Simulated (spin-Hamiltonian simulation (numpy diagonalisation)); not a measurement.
# A silicon-centred radical: a simulated EPR spectrum

This powder spectrum is simulated, not measured: a spin Hamiltonian for a silicon-centred radical with chosen parameters was diagonalised for many field directions at 9.5 GHz.

Parameters: spin S = 1/2; g⊥ = 2.0031 and g∥ = 2.0013; A⊥(²⁹Si) = −1157 MHz and A∥(²⁹Si) = −1346 MHz (enriched in ²⁹Si); line width 0.29 mT from peak to peak.

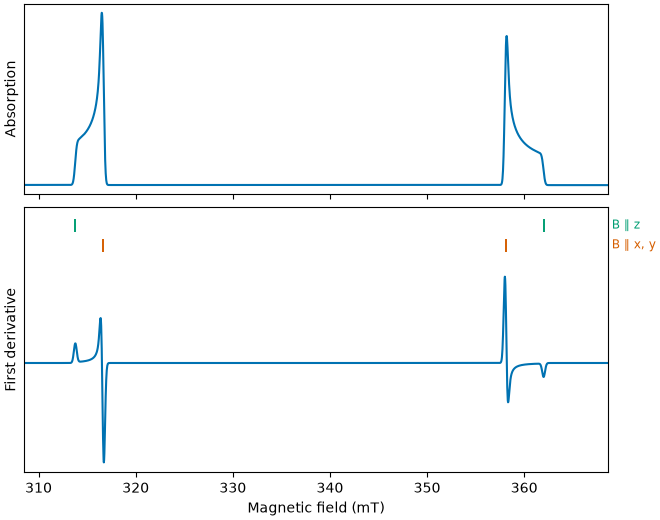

The marks above the curve show where single crystallites absorb with the field along the named axis, the nucleus included.

## Questions

1. How do the two marks for a field along z give the size of the hyperfine constant?

## Answers

1. They run from 313.8 to 362.0 mT, 48.23 mT a step. With g = 2.001, |A| = g μ_B ΔB / h = 1351 MHz, close to the 1346 MHz put in.
